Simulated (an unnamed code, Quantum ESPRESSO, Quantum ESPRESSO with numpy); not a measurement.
# Quantum ESPRESSO and the unnamed code on the carriers of CdH2 (invented, CdI2 type), part 2 of 4

How far can the band-edge numbers of CdH2 (invented, CdI2 type) be trusted? Compute them twice, with different programs.

Quantum ESPRESSO 7.5 and the unnamed code; DFT PBE, scalar-relativistic, plane waves, SG15 norm-conserving pseudopotentials (the session's first sound run).

So far. Step 2 (Ground state, Quantum ESPRESSO): At this level the gap is 1.63 eV on the k-mesh of the self-consistent run, which can miss the band edges.

## Step 3: Bands over the whole zone, Quantum ESPRESSO

Transport needs the bands over the whole zone. They are solved at fixed density on 18×18×8 points, with empty bands.

Contents of nscf.in:

```
 &control
  verbosity = 'high'
    calculation='nscf',
    prefix='x',
    outdir='./tmp',
    pseudo_dir='./pseudo',
 /
 &system
  nbnd = 20
    ibrav=0,
    nat=3,
    ntyp=2,
    ecutwfc=60.0,
    occupations='fixed',
 /
 &electrons
  diago_full_acc = .true.
  diago_thr_init = 1.0d-9
    conv_thr=1.0d-12,
    mixing_beta=0.7,
    electron_maxstep=100,
 /
ATOMIC_SPECIES
 Cd    112.4140  Cd.upf
 H       1.0080  H.upf
CELL_PARAMETERS angstrom
     3.169670941    0.000000000    0.000000000
    -1.584835470    2.745015557    0.000000000
     0.000000000    0.000000000    5.156278578
ATOMIC_POSITIONS crystal
 Cd     0.000000000   0.000000000   0.000000000
 H      0.333333333   0.666666667   0.197676118
 H      0.666666667   0.333333333   0.802323882
K_POINTS automatic
 18 18 8 0 0 0
```

Started as:

```bash
> OMP_NUM_THREADS=1 mpirun -n 4 pw.x -nk 4 -in nscf.in > nscf.out
```

The program printed:

```text
[banner, memory and clock lines left out]
Program PWSCF v.7.5

     Atomic positions and unit cell read from directory:
     ./tmp/x.save/

     Message from routine setup:
     using ibrav=0 with symmetry is DISCOURAGED, use correct ibrav instead

     G-vector sticks info

     bravais-lattice index     =            0
     lattice parameter (alat)  =       5.9898  a.u.
     unit-cell volume          =     302.7554 (a.u.)^3
     number of atoms/cell      =            3
     number of atomic types    =            2
     number of electrons       =        22.00
     number of Kohn-Sham states=           20
     kinetic-energy cutoff     =      60.0000  Ry
     charge density cutoff     =     240.0000  Ry
     Exchange-correlation= PBE
                           (   1   4   3   4   0   0   0)

     celldm(1)=   5.989810  celldm(2)=   0.000000  celldm(3)=   0.000000
     celldm(4)=   0.000000  celldm(5)=   0.000000  celldm(6)=   0.000000

     crystal axes: (cart. coord. in units of alat)
               a(1) = (   1.000000   0.000000   0.000000 )
               a(2) = (  -0.500000   0.866025   0.000000 )
               a(3) = (   0.000000   0.000000   1.626755 )

     reciprocal axes: (cart. coord. in units 2 pi/alat)
               b(1) = (  1.000000  0.577350 -0.000000 )
               b(2) = (  0.000000  1.154701  0.000000 )
               b(3) = (  0.000000 -0.000000  0.614721 )

     PseudoPot. # 1 for Cd read from file:
     ./pseudo/Cd.upf
     Pseudo is Norm-conserving, Zval = 20.0
     Using radial grid of  602 points,  6 beta functions with:
                l(1) =   0
                l(2) =   0
                l(3) =   1
                l(4) =   1
                l(5) =   2
                l(6) =   2

     PseudoPot. # 2 for H  read from file:
     ./pseudo/H.upf
     Pseudo is Norm-conserving, Zval =  1.0
     Using radial grid of  602 points,  2 beta functions with:
                l(1) =   0
                l(2) =   0

     atomic species   valence    mass     pseudopotential
     Cd               20.00   112.41400     Cd( 1.00)
     H                 1.00     1.00800     H ( 1.00)

     12 Sym. Ops., with inversion, found

   Cartesian axes

     site n.     atom                  positions (alat units)
         1        Cd     tau(   1) = (   0.0000000   0.0000000   0.0000000  )
         2        H      tau(   2) = (  -0.0000000   0.5773503   0.3215706  )
         3        H      tau(   3) = (   0.5000000   0.2886751   1.3051845  )

   Crystallographic axes

     site n.     atom                  positions (cryst. coord.)
         1        Cd     tau(   1) = (  0.0000000  0.0000000  0.0000000  )
         2        H      tau(   2) = (  0.3333333  0.6666667  0.1976761  )
         3        H      tau(   3) = (  0.6666667  0.3333333  0.8023239  )

     number of k points=   266
                       cart. coord. in units 2pi/alat
        k(    1) = (   0.0000000   0.0000000   0.0000000), wk =   0.0007716
        k(    2) = (   0.0000000   0.0000000   0.0768401), wk =   0.0015432
        k(    3) = (   0.0000000   0.0000000   0.1536802), wk =   0.0015432
        k(    4) = (   0.0000000   0.0000000   0.2305202), wk =   0.0015432
        k(    5) = (   0.0000000   0.0000000  -0.3073603), wk =   0.0007716
        k(    6) = (   0.0000000   0.0641500   0.0000000), wk =   0.0046296
        [...]

                       cryst. coord.
        k(    1) = (   0.0000000   0.0000000   0.0000000), wk =   0.0007716
        k(    2) = (   0.0000000   0.0000000   0.1250000), wk =   0.0015432
        k(    3) = (   0.0000000   0.0000000   0.2500000), wk =   0.0015432
        k(    4) = (   0.0000000   0.0000000   0.3750000), wk =   0.0015432
        k(    5) = (   0.0000000   0.0000000  -0.5000000), wk =   0.0007716
        k(    6) = (   0.0000000   0.0555556   0.0000000), wk =   0.0046296
        [...]

     Dense  grid:    19027 G-vectors     FFT dimensions: (  30,  30,  50)

     The potential is recalculated from file :
     ./tmp/x.save/charge-density

     Starting wfcs are random

     Band Structure Calculation
     Davidson diagonalization with overlap

     Computing kpt #:     1  of    67 on this pool

     Computing kpt #:     2  of    67 on this pool

     Computing kpt #:     3  of    67 on this pool

     Computing kpt #:     4  of    67 on this pool

     Computing kpt #:     5  of    67 on this pool

     Computing kpt #:     6  of    67 on this pool

     Computing kpt #:     7  of    67 on this pool

     Computing kpt #:     8  of    67 on this pool

     Computing kpt #:     9  of    67 on this pool

     Computing kpt #:    10  of    67 on this pool

     Computing kpt #:    11  of    67 on this pool

     Computing kpt #:    12  of    67 on this pool

     Computing kpt #:    13  of    67 on this pool

     Computing kpt #:    14  of    67 on this pool

     Computing kpt #:    15  of    67 on this pool

     Computing kpt #:    16  of    67 on this pool

[...]
Computing kpt #:    60  of    67 on this pool

     Computing kpt #:    61  of    67 on this pool

     Computing kpt #:    62  of    67 on this pool

     Computing kpt #:    63  of    67 on this pool

     Computing kpt #:    64  of    67 on this pool

     Computing kpt #:    65  of    67 on this pool

     Computing kpt #:    66  of    67 on this pool

     Computing kpt #:    67  of    67 on this pool

     ethr =  1.00E-09,  avg # of iterations = 27.7

     End of band structure calculation

          k = 0.0000 0.0000 0.0000 (  2359 PWs)   bands (ev):

   -96.3789 -57.4162 -57.4162 -57.4148  -3.2449  -2.4769  -2.4769  -1.9727
    -1.9727  -1.5057   2.8196   9.9561  15.1299  15.9687  19.8027  19.8027
    22.0879  22.0879  23.6225  24.9131

          k = 0.0000 0.0000 0.0768 (  2382 PWs)   bands (ev):

   -96.3789 -57.4162 -57.4162 -57.4148  -3.2414  -2.4768  -2.4768  -1.9728
    -1.9728  -1.4774   2.6991  10.2197  15.0315  16.0421  19.8354  19.8354
    22.1327  22.1327  22.4416  24.5059

          k = 0.0000 0.0000 0.1537 (  2394 PWs)   bands (ev):

   -96.3789 -57.4162 -57.4162 -57.4148  -3.2333  -2.4768  -2.4768  -1.9732
    -1.9732  -1.4043   2.4204  10.9114  14.7292  16.2794  19.9175  19.9175
    20.6948  22.2591  22.2591  24.1009

          k = 0.0000 0.0000 0.2305 (  2412 PWs)   bands (ev):

   -96.3789 -57.4162 -57.4162 -57.4148  -3.2254  -2.4767  -2.4767  -1.9735
    -1.9735  -1.3235   2.1529  11.7782  14.2499  16.6904  19.2039  20.0043
    20.0043  22.4283  22.4283  23.8091

     [... levels at further points cut ...]
          k =-0.2778 0.5453-0.2305 (  2357 PWs)   bands (ev):

   -96.3772 -57.4349 -57.4305 -57.4120  -2.8834  -2.5895  -2.3783  -2.2049
    -1.9845   3.4478   4.6221   7.3500  10.4186  11.2969  12.1355  17.9935
    19.0396  20.9589  21.7538  22.8490

     highest occupied, lowest unoccupied level (ev):     5.2578    6.8923

     XML data file, pseudopotentials, collected wavefunctions
```

This step gave:

```
gap on the band mesh : 1.635 eV
```

## Step 4: Effective masses, Quantum ESPRESSO

Central differences along 13 directions give the curvature at each extremum. Two step lengths are used, which the caption names.

bands.in, as its differences from nscf.in of step 3:

```diff
@@ -2,3 +2,3 @@
   verbosity = 'high'
-    calculation='nscf',
+    calculation='bands',
     prefix='x',
@@ -33,3 +33,12 @@
  H      0.666666667   0.333333333   0.802323882
-K_POINTS automatic
- 18 18 8 0 0 0
+K_POINTS crystal
+ 106
+   0.333333333  0.333333333  0.000000000 1
+   0.353512085  0.323243957  0.000000000 1
+   0.333333333  0.350808645  0.000000000 1
+   0.333333333  0.333333333  0.032825889 1
+   0.347601866  0.338555979  0.000000000 1
+   0.347601866  0.313842156  0.000000000 1
+   0.347601866  0.326199067  0.023211409 1
+   0.347601866  0.326199067 -0.023211409 1
+      [... 98 more points cut here ...]
```

Started as:

```bash
> OMP_NUM_THREADS=1 mpirun -n 4 pw.x -nk 4 -in bands.in > bands.out
```

The program printed:

```text
[banner, memory and clock lines left out]
Program PWSCF v.7.5

     Atomic positions and unit cell read from directory:
     ./tmp/x.save/

     Message from routine setup:
     using ibrav=0 with symmetry is DISCOURAGED, use correct ibrav instead

     G-vector sticks info

     bravais-lattice index     =            0
     lattice parameter (alat)  =       5.9898  a.u.
     unit-cell volume          =     302.7554 (a.u.)^3
     number of atoms/cell      =            3
     number of atomic types    =            2
     number of electrons       =        22.00
     number of Kohn-Sham states=           20
     kinetic-energy cutoff     =      60.0000  Ry
     charge density cutoff     =     240.0000  Ry
     Exchange-correlation= PBE
                           (   1   4   3   4   0   0   0)

     celldm(1)=   5.989810  celldm(2)=   0.000000  celldm(3)=   0.000000
     celldm(4)=   0.000000  celldm(5)=   0.000000  celldm(6)=   0.000000

     crystal axes: (cart. coord. in units of alat)
               a(1) = (   1.000000   0.000000   0.000000 )
               a(2) = (  -0.500000   0.866025   0.000000 )
               a(3) = (   0.000000   0.000000   1.626755 )

     reciprocal axes: (cart. coord. in units 2 pi/alat)
               b(1) = (  1.000000  0.577350 -0.000000 )
               b(2) = (  0.000000  1.154701  0.000000 )
               b(3) = (  0.000000 -0.000000  0.614721 )

     PseudoPot. # 1 for Cd read from file:
     ./pseudo/Cd.upf
     Pseudo is Norm-conserving, Zval = 20.0
     Using radial grid of  602 points,  6 beta functions with:
                l(1) =   0
                l(2) =   0
                l(3) =   1
                l(4) =   1
                l(5) =   2
                l(6) =   2

     PseudoPot. # 2 for H  read from file:
     ./pseudo/H.upf
     Pseudo is Norm-conserving, Zval =  1.0
     Using radial grid of  602 points,  2 beta functions with:
                l(1) =   0
                l(2) =   0

     atomic species   valence    mass     pseudopotential
     Cd               20.00   112.41400     Cd( 1.00)
     H                 1.00     1.00800     H ( 1.00)

     12 Sym. Ops., with inversion, found

   Cartesian axes

     site n.     atom                  positions (alat units)
         1        Cd     tau(   1) = (   0.0000000   0.0000000   0.0000000  )
         2        H      tau(   2) = (  -0.0000000   0.5773503   0.3215706  )
         3        H      tau(   3) = (   0.5000000   0.2886751   1.3051845  )

   Crystallographic axes

     site n.     atom                  positions (cryst. coord.)
         1        Cd     tau(   1) = (  0.0000000  0.0000000  0.0000000  )
         2        H      tau(   2) = (  0.3333333  0.6666667  0.1976761  )
         3        H      tau(   3) = (  0.6666667  0.3333333  0.8023239  )

     number of k points=   106
                       cart. coord. in units 2pi/alat
        k(    1) = (   0.3333333   0.5773503   0.0000000), wk =   0.0188679
        k(    2) = (   0.3535121   0.5773503   0.0000000), wk =   0.0188679
        k(    3) = (   0.3333333   0.5975290   0.0000000), wk =   0.0188679
        k(    4) = (   0.3333333   0.5773503   0.0201788), wk =   0.0188679
        k(    5) = (   0.3476019   0.5916188   0.0000000), wk =   0.0188679
        k(    6) = (   0.3476019   0.5630817   0.0000000), wk =   0.0188679
        [...]

                       cryst. coord.
        k(    1) = (   0.3333333   0.3333333   0.0000000), wk =   0.0188679
        k(    2) = (   0.3535121   0.3232440   0.0000000), wk =   0.0188679
        k(    3) = (   0.3333333   0.3508086   0.0000000), wk =   0.0188679
        k(    4) = (   0.3333333   0.3333333   0.0328259), wk =   0.0188679
        k(    5) = (   0.3476019   0.3385560   0.0000000), wk =   0.0188679
        k(    6) = (   0.3476019   0.3138422   0.0000000), wk =   0.0188679
        [...]

     Dense  grid:    19027 G-vectors     FFT dimensions: (  30,  30,  50)

     The potential is recalculated from file :
     ./tmp/x.save/charge-density

     Starting wfcs are random

     Band Structure Calculation
     Davidson diagonalization with overlap

     Computing kpt #:     1  of    27 on this pool

     Computing kpt #:     2  of    27 on this pool

     Computing kpt #:     3  of    27 on this pool

     Computing kpt #:     4  of    27 on this pool

     Computing kpt #:     5  of    27 on this pool

     Computing kpt #:     6  of    27 on this pool

     Computing kpt #:     7  of    27 on this pool

     Computing kpt #:     8  of    27 on this pool

     Computing kpt #:     9  of    27 on this pool

     Computing kpt #:    10  of    27 on this pool

     Computing kpt #:    11  of    27 on this pool

     Computing kpt #:    12  of    27 on this pool

     Computing kpt #:    13  of    27 on this pool

     Computing kpt #:    14  of    27 on this pool

     Computing kpt #:    15  of    27 on this pool

     Computing kpt #:    16  of    27 on this pool

[...]
Computing kpt #:    20  of    27 on this pool

     Computing kpt #:    21  of    27 on this pool

     Computing kpt #:    22  of    27 on this pool

     Computing kpt #:    23  of    27 on this pool

     Computing kpt #:    24  of    27 on this pool

     Computing kpt #:    25  of    27 on this pool

     Computing kpt #:    26  of    27 on this pool

     Computing kpt #:    27  of    27 on this pool

     ethr =  1.00E-09,  avg # of iterations = 26.9

     End of band structure calculation

          k = 0.3333 0.5774 0.0000 (  2400 PWs)   bands (ev):

   -96.3772 -57.4329 -57.4329 -57.4120  -2.7369  -2.7369  -2.2873  -2.2873
    -2.0077   4.0577   4.0577   6.8923  12.0436  12.0436  12.5944  15.9233
    15.9233  17.3174  25.8183  25.8183

          k = 0.3535 0.5774 0.0000 (  2396 PWs)   bands (ev):

   -96.3772 -57.4336 -57.4322 -57.4120  -2.7814  -2.6916  -2.3141  -2.2612
    -2.0063   3.8409   4.2533   6.9186  11.8955  12.1011  12.7048  15.6908
    16.1314  17.3638  25.5569  25.9561

          k = 0.3333 0.5975 0.0000 (  2394 PWs)   bands (ev):

   -96.3772 -57.4336 -57.4322 -57.4120  -2.7830  -2.6901  -2.3153  -2.2598
    -2.0065   3.8497   4.2438   6.9193  11.9219  12.0672  12.7122  15.7103
    16.1054  17.3704  25.5186  25.9918

          k = 0.3333 0.5774 0.0202 (  2394 PWs)   bands (ev):

   -96.3772 -57.4329 -57.4329 -57.4120  -2.7370  -2.7370  -2.2874  -2.2874
    -2.0076   4.0587   4.0587   6.8949  12.0288  12.0288  12.5723  15.9523
    15.9523  17.3549  25.7908  25.7908

     [... levels at further points cut ...]
          k = 0.2596 0.3859-0.0233 (  2373 PWs)   bands (ev):

   -96.3775 -57.4350 -57.4252 -57.4125  -2.9862  -2.4721  -2.4156  -2.1759
    -1.9097   1.2575   5.2599   8.6947  10.6959  12.4581  14.0020  15.3997
    18.4008  19.6290  22.3384  24.9822

     XML data file, pseudopotentials, collected wavefunctions
```

This step gave:

```yaml
gap: 1.601 eV
least_direct_gap_at_the_extrema: 2.835 eV
```

Principal masses from central differences at 0.008 and 0.03 1/Å; none where several bands meet, where no mass tensor could be fitted or where the gap at the point is too small for a parabola; 0.04 and 0.08 1/Å away from Γ, extrapolated to zero step, since the plane-wave count jumps with k. Band extrema:

```csv
band,point,k1,k2,k3,valleys in the zone,degeneracy,E - E_VBM (eV),direct gap there (eV),m1 (m_e),m2 (m_e),m3 (m_e),DOS mass of one valley (m_e),conductivity mass (m_e),non-parabolicity (1/eV)
conduction,K,0.3333,0.3333,0,2,1,1.601,2.835,0.224,0.224,2.37,0.493,0.321,-
valence,Γ-K 0.71,0.2363,0.2363,0,6,1,0,3.29,0.353,0.651,2.18,0.794,0.621,-
```

Cartesian directions of the cell. Directional masses, by row:

```csv
band,point,branch from the edge,offset from the edge (eV),m along 100 (m_e),m along 010 (m_e),m along 001 (m_e),m along 110 (m_e),m along 101 (m_e),m along 011 (m_e),m along 111 (m_e)
conduction,K,1,0,0.224,0.224,2.38,0.224,0.41,0.41,0.321
valence,Γ-K 0.71,1,0,0.544,0.4,2.05,0.365,0.991,0.63,0.513
```

The refined gap is 1.601 eV, 33 meV under the value on the ground-state mesh, which misses an extremum.

## Step 5: Transport from the interpolated bands, Quantum ESPRESSO

Boltzmann transport with one relaxation time: doping only moves the chemical potential, and τ drops out of the Seebeck and Hall coefficients.

This step: DFT PBE, scalar-relativistic, plane waves, SG15 norm-conserving pseudopotentials (Quantum ESPRESSO with numpy post-processing).

Numbers from this step:

- hole density-of-states mass at 300 K: 2.76 m_e, all valleys
- electron density-of-states mass at 300 K: 0.793 m_e, all valleys; rough where light
- gap used: 1.601 eV

Mean of the diagonal. Seebeck coefficient against n-type doping:

```csv
n-type doping (cm^-3),300 K (μV/K),600 K (μV/K),900 K (μV/K)
1.0e17,-662,-752,-791
1.0e18,-464,-554,-605
3.0e18,-370,-460,-511
1.0e19,-269,-357,-408
3.0e19,-,-265,-315
1.0e20,-,-171,-216
3.0e20,-53.7,-98.5,-133
1.0e21,-17.9,-36,-54.5
```

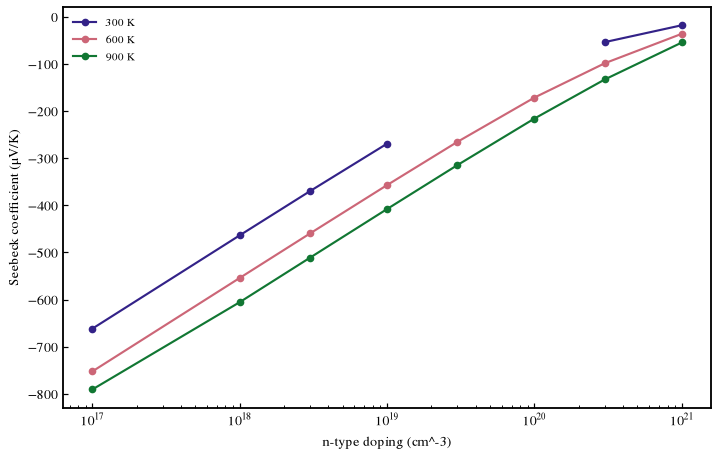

Seebeck coefficient against n-type doping.

Mean of the diagonal. The Seebeck coefficient by p-type doping:

```csv
p-type doping (cm^-3),300 K (μV/K),600 K (μV/K),900 K (μV/K)
1.0e17,825,926,956
1.0e18,626,728,788
3.0e18,532,633,693
1.0e19,429,529,590
3.0e19,336,435,495
1.0e20,237,334,393
3.0e20,155,244,301
1.0e21,87.2,158,206
```

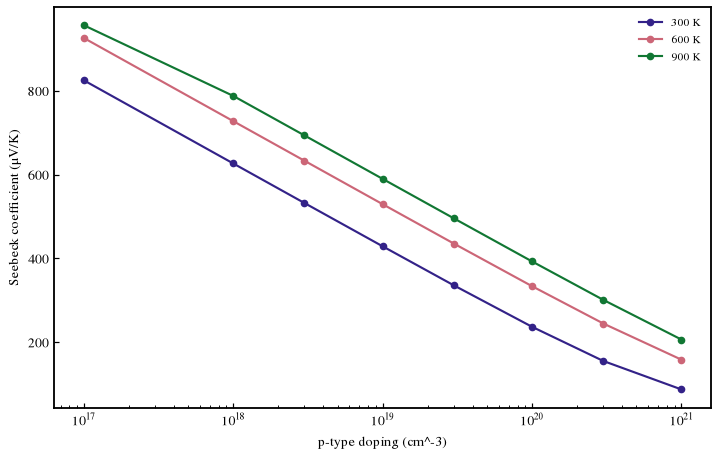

Seebeck coefficient against p-type doping.

Settings: bands on 18×18×8 points, 1515 star functions (5 a point), sums on 90×90×48; no shift of the gap.

## Step 6: Deformation potentials, Quantum ESPRESSO

Levels of different cells share no zero. Differences between bands need none; single edges are taken against the potential at the nuclei and a deep semicore band.

This step gave:

- modulus for uniform scaling (Voigt): 24.9 GPa
- conduction volume potential: -3.585 eV, from the deepest semicore band
- valence volume potential: -1.323 eV, from the deepest semicore band
- longitudinal constants: 67.1, 67.1, 2 GPa, along x, y and z of the run's Cartesian frame, ions relaxed
- effective acoustic potentials: 4.27, 2.13 eV, electrons and holes, as the scattering model takes them: the volume part, with a shear part where a uniaxial potential or b and d were obtained; below cubic symmetry the r.m.s. over the strain directions that were run, each counted once
- bulk modulus: 1.9 GPa
- volume deformation potential of the gap: -2.263 eV, dE_gap/dlnV

Central differences at +-0.01; hydro per unit volume strain; mean over a degenerate set; potential at the nuclei: smooth potential under a Gaussian of 0.2 Å, mean over atoms; neither reference gives absolute potentials. Deformation, by row:

```csv
strain,band,point,kx (Å⁻¹),ky (Å⁻¹),kz (Å⁻¹),"dE/d(strain), from the electrostatic potential at the nuclei (eV)",the same from the deepest semicore band (eV),lowest branch less the mean (eV),highest branch less the mean (eV)
hydro,conduction,K,0.661,1.144,0,-3.755,-3.585,-,-
hydro,valence,Γ-K 0.71,-0.937,0,0,-1.492,-1.323,-,-
xx,conduction,K,0.661,1.144,0,-6.182,-5.941,-,-
xx,valence,Γ-K 0.71,-0.937,0,0,-5.245,-5.004,-,-
xx,valence,Γ-K 0.71,-0.468,-0.811,0,-0.085,0.156,-,-
zz,conduction,K,0.661,1.144,0,1.1,1.116,-,-
zz,valence,Γ-K 0.71,-0.937,0,0,-0.861,-0.845,-,-
```

One per cent more volume, by uniform scaling, moves the gap of 1.60 eV by -23 meV.

(Continued in part 3 of 4.)

[Launcher and loader lines and one remark on files are left out of these logs.]

[Logs are printed without paths, hosts, clocks, repeated set-up lines and the standing remarks that a program may print on its own settings, such as how far it seeks lower states.]

[Hosts, paths, dates, database ids (printed as entryN), source tags and the programs' standing remarks are cut or masked in the printed files.]
